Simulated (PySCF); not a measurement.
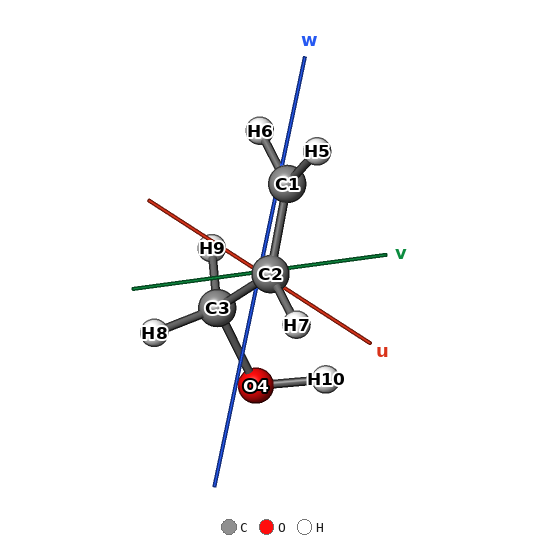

The lines u, v and w are the principal axes of the static dipole polarisability. Geometry: a frame of a GFN2-xTB molecular-dynamics simulation, not a minimum. Computed with PBE0/def2-SVPD (PySCF 2.14.0).

Question. Along which axis is the molecule most polarisable, and along which least?

Answer. Most along w (close to the long direction C1···O4), least along v.

Question. Give the three principal values.

Answer. u 39.9, v 37.0, w 57.9 bohr³; mean 45.0, anisotropy 19.6 bohr³.

Time and hardware: the TDDFT PBE0/def2-SVPD run behind this (10 atoms in its input) needed 18 s of wall time on one thread (processor not recorded).
